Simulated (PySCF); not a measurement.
**Run report: Si2P2H6O, geometry relaxation**

Si2P2H6O, computed with PBE0-D3(BJ)/def2-SVP geometry optimisation, gas phase (PySCF 2.14.0).

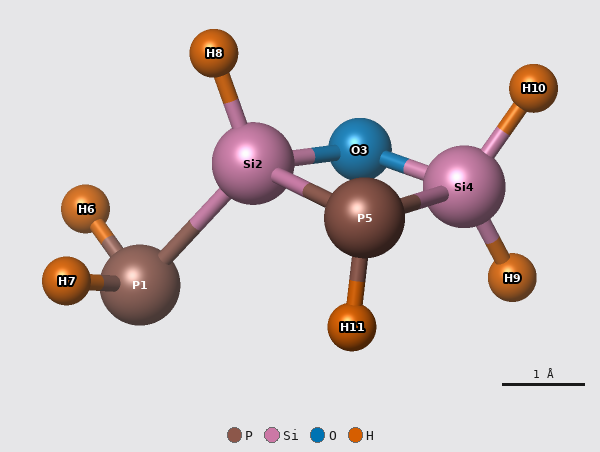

Fig. 1: The starting structure (ball-and-stick view, seen at a tilt; atoms are numbered from 1 in the order of the input).

Results in brief

```tsv
quantity	value
outcome	converged
total energy	−1339.579654 hartree
dipole moment	0.49 D
point group	C1
hardware	1 CPU thread, shared host
wall time	37 s
peak memory	0.48 GiB
```

The input
```
{"job": {"xc": "PBE0", "basis": "def2-SVP", "d3": "d3bj", "grid": 1, "shake": 0.01, "kind": "geom"}, "charge": 0, "multiplicity": 1}
P      2.397670    -0.118210    -0.272700
Si     0.375000     0.038340     0.709130
O     -0.574080    -1.183820     0.099350
Si    -1.818110    -0.464720    -0.624990
P     -1.116250     1.582780    -0.045790
H      2.888030    -0.960710     0.662900
H      2.886540     1.015240     0.381980
H      0.287140    -0.091720     2.159310
H     -1.785590    -0.828990    -2.005260
H     -3.032370    -0.865330     0.139040
H     -0.469860     1.851310    -1.218630
```

The first line tells a small driver script what to run in PySCF; the rest is the geometry in Å.

Command:
```bash
OMP_NUM_THREADS=1 python <driver script> task.json out
```

Log
```
step   0  E = -1339.56197555  max force = 0.043213
step   1  E = -1339.57825804  max force = 0.008616
step   2  E = -1339.57905924  max force = 0.005093
step   3  E = -1339.57953500  max force = 0.001652
step   4  E = -1339.57960105  max force = 0.001368
step   5  E = -1339.57964551  max force = 0.000739
step   6  E = -1339.57965397  max force = 0.000353
optimisation converged
```

Trajectory as extended XYZ (Å, eV, eV/Å), 7 frames, from step=0 to step=6
```
11
Properties=species:S:1:pos:R:3:forces:R:3 step=0 energy=-36451.33801
P     2.3977   -0.1182   -0.2727   -0.9467   0.8688  -1.5392
Si    0.3750    0.0383    0.7091    0.0187   0.2138  -0.3727
O    -0.5741   -1.1838    0.0993    1.7620  -2.2221   0.8904
Si   -1.8181   -0.4647   -0.6250   -1.5477   0.6413   0.3659
P    -1.1162    1.5828   -0.0458   -0.6245   0.7672   1.3238
H     2.8880   -0.9607    0.6629    0.6901  -1.2829   1.3545
H     2.8865    1.0152    0.3820    0.3057   0.6344   0.2963
H     0.2871   -0.0917    2.1593    0.3212   0.1373   0.7139
H    -1.7856   -0.8290   -2.0053   -0.4085  -0.1287  -1.3549
H    -3.0324   -0.8653    0.1390   -0.3232   0.1015  -0.3410
H    -0.4699    1.8513   -1.2186    0.7530   0.2694  -1.3371
11
Properties=species:S:1:pos:R:3:forces:R:3 step=1 energy=-36451.78108
P     2.4103   -0.0621   -0.2463    0.1090   0.0028   0.2019
Si    0.3704    0.0006    0.7240   -0.1392  -0.1961  -0.0380
O    -0.5497   -1.2886    0.1260   -0.3827   0.1635  -0.1941
Si   -1.8533   -0.4817   -0.6341    0.4431  -0.4374   0.2352
P    -1.0992    1.5891   -0.0388    0.1159   0.1925  -0.1426
H     2.9374   -0.9579    0.7543   -0.0971   0.1555  -0.1830
H     2.8828    1.1099    0.4328   -0.0625  -0.0639  -0.0087
H     0.3997   -0.0905    2.2167    0.0586   0.1174  -0.0511
H    -1.9157   -0.8135   -2.0878   -0.0029   0.1236   0.0052
H    -3.1437   -0.8649    0.0129    0.0383   0.0847  -0.0206
H    -0.4006    1.8326   -1.2767   -0.0804  -0.1427   0.1957
11
Properties=species:S:1:pos:R:3:forces:R:3 step=2 energy=-36451.80288
P     2.4055   -0.0482   -0.2475    0.0254   0.0385   0.0235
Si    0.3678   -0.0143    0.7212   -0.1083  -0.1067  -0.0327
O    -0.5589   -1.3008    0.1254   -0.1927   0.0698  -0.0913
Si   -1.8476   -0.4865   -0.6313    0.2619  -0.2356   0.1401
P    -1.0848    1.5843   -0.0399    0.0162   0.1174  -0.0210
H     2.9364   -0.9427    0.7373   -0.0090   0.0239  -0.0434
H     2.8478    1.1189    0.4524   -0.0294  -0.0017   0.0190
H     0.4081   -0.0834    2.2117    0.0393   0.0493  -0.0050
H    -1.9135   -0.7969   -2.0878    0.0024   0.0819  -0.0152
H    -3.1420   -0.8481    0.0116   -0.0126   0.0360   0.0028
H    -0.3805    1.7908   -1.2701    0.0068  -0.0727   0.0232
11
Properties=species:S:1:pos:R:3:forces:R:3 step=3 energy=-36451.81583
P     2.3975   -0.0198   -0.2487   -0.0310   0.0607  -0.0850
Si    0.3613   -0.0367    0.7187   -0.0214   0.0010   0.0224
O    -0.5735   -1.3203    0.1264    0.0494  -0.0463   0.0362
Si   -1.8411   -0.4936   -0.6259   -0.0529   0.0279  -0.0011
P    -1.0637    1.5784   -0.0463   -0.0366   0.0263   0.0275
H     2.9495   -0.9221    0.7077    0.0438  -0.0557   0.0506
H     2.7887    1.1391    0.4917   -0.0005   0.0191   0.0208
H     0.4190   -0.0814    2.2082    0.0051  -0.0287   0.0128
H    -1.9090   -0.7685   -2.0886    0.0050   0.0161  -0.0130
H    -3.1457   -0.8260    0.0114   -0.0064  -0.0092  -0.0011
H    -0.3446    1.7241   -1.2714    0.0455  -0.0112  -0.0700
11
Properties=species:S:1:pos:R:3:forces:R:3 step=4 energy=-36451.81763
P     2.3944   -0.0069   -0.2487   -0.0195   0.0358  -0.0420
Si    0.3586   -0.0413    0.7208    0.0014   0.0054   0.0280
O    -0.5763   -1.3251    0.1284    0.0572  -0.0386   0.0354
Si   -1.8410   -0.4952   -0.6245   -0.0703   0.0533  -0.0220
P    -1.0593    1.5773   -0.0507   -0.0137   0.0105  -0.0019
H     2.9585   -0.9155    0.6978    0.0217  -0.0252   0.0231
H     2.7728    1.1482    0.5055    0.0030   0.0090   0.0099
H     0.4192   -0.0879    2.2104   -0.0009  -0.0285   0.0048
H    -1.9071   -0.7614   -2.0892    0.0034  -0.0002  -0.0051
H    -3.1479   -0.8240    0.0100   -0.0024  -0.0140  -0.0009
H    -0.3334    1.7049   -1.2766    0.0199  -0.0075  -0.0292
11
Properties=species:S:1:pos:R:3:forces:R:3 step=5 energy=-36451.81884
P     2.3899    0.0129   -0.2478   -0.0004   0.0030   0.0151
Si    0.3553   -0.0448    0.7254    0.0116  -0.0052   0.0183
O    -0.5775   -1.3295    0.1309    0.0250  -0.0045   0.0085
Si   -1.8418   -0.4971   -0.6243   -0.0340   0.0380  -0.0198
P    -1.0562    1.5757   -0.0570    0.0088  -0.0015  -0.0230
H     2.9697   -0.9041    0.6854   -0.0063   0.0120  -0.0121
H     2.7577    1.1620    0.5223    0.0026  -0.0023  -0.0032
H     0.4164   -0.1007    2.2151   -0.0028  -0.0124  -0.0034
H    -1.9036   -0.7570   -2.0905   -0.0002  -0.0126   0.0028
H    -3.1505   -0.8274    0.0065    0.0043  -0.0103  -0.0007
H    -0.3212    1.6831   -1.2827   -0.0085  -0.0042   0.0175
11
Properties=species:S:1:pos:R:3:forces:R:3 step=6 energy=-36451.81907
P     2.3882    0.0224   -0.2464    0.0025  -0.0020   0.0182
Si    0.3542   -0.0451    0.7276    0.0059  -0.0096   0.0095
O    -0.5760   -1.3303    0.1305    0.0068   0.0071  -0.0048
Si   -1.8418   -0.4986   -0.6256   -0.0062   0.0176  -0.0100
P    -1.0570    1.5745   -0.0589    0.0054  -0.0024  -0.0138
H     2.9728   -0.8971    0.6814   -0.0073   0.0126  -0.0128
H     2.7544    1.1690    0.5281    0.0005  -0.0020  -0.0036
H     0.4140   -0.1066    2.2171   -0.0015  -0.0032  -0.0030
H    -1.9017   -0.7592   -2.0918   -0.0012  -0.0109   0.0026
H    -3.1500   -0.8329    0.0039    0.0037  -0.0054   0.0006
H    -0.3187    1.6770   -1.2830   -0.0085  -0.0018   0.0171
```

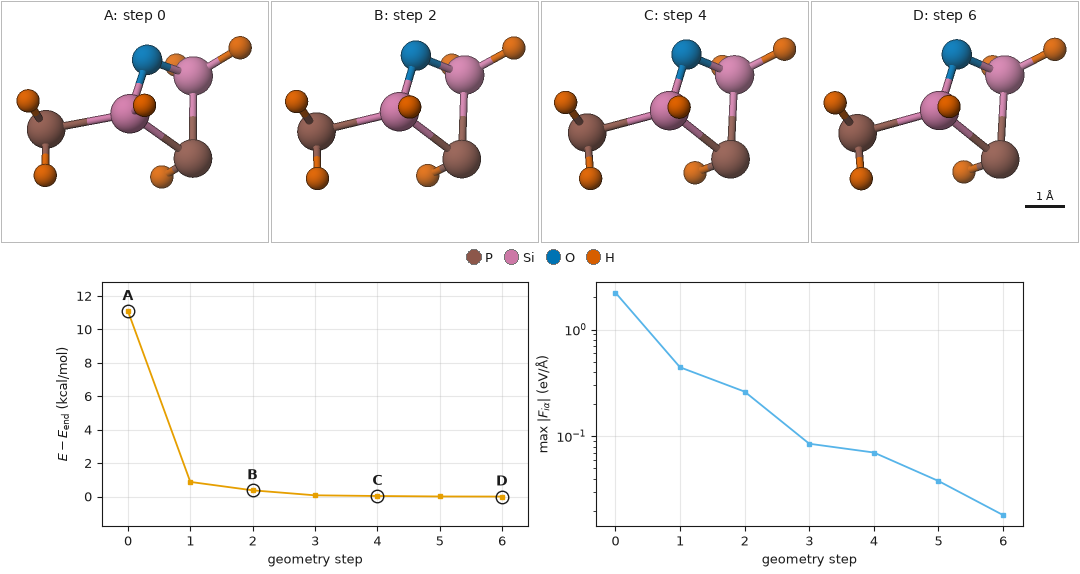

Fig. 2: Frames of the relaxation (ball-and-stick view, seen at a tilt) above the curves, on which the letters mark them (steps are counted from 0).

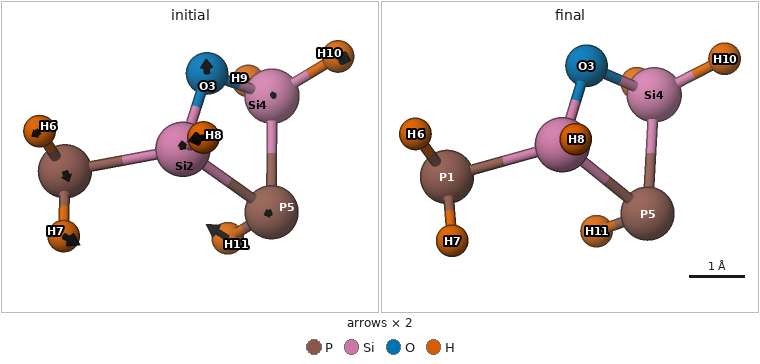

Fig. 3: Before (left) and after (right) the relaxation, at one scale (ball-and-stick view, seen at a tilt). The black arrows give the displacements, magnified 2 times. The largest move after the best rigid fit is that of H11, 0.24 Å. Largest moves by element: H 0.24 Å, O 0.15 Å, P 0.11 Å, Si 0.09 Å. Distances before and after: O3–Si4 1.609 → 1.693 Å, P1–H6 1.351 → 1.431 Å, P5–H11 1.366 → 1.433 Å, Si4–H9 1.428 → 1.490 Å. Among the angles that change: P1–Si2–P5 119.4° → 112.7°, H9–Si4–H10 116.5° → 110.0°, P1–Si2–H8 118.7° → 113.3°. The energy falls by 11.1 kcal/mol in 6 geometry steps. The largest force component goes from 2.2 to 0.018 eV/Å. (Atoms are counted from 1 in the order of the input.)

Hardware used: one thread of Intel Xeon Platinum 8488C. The machine was shared with other jobs.
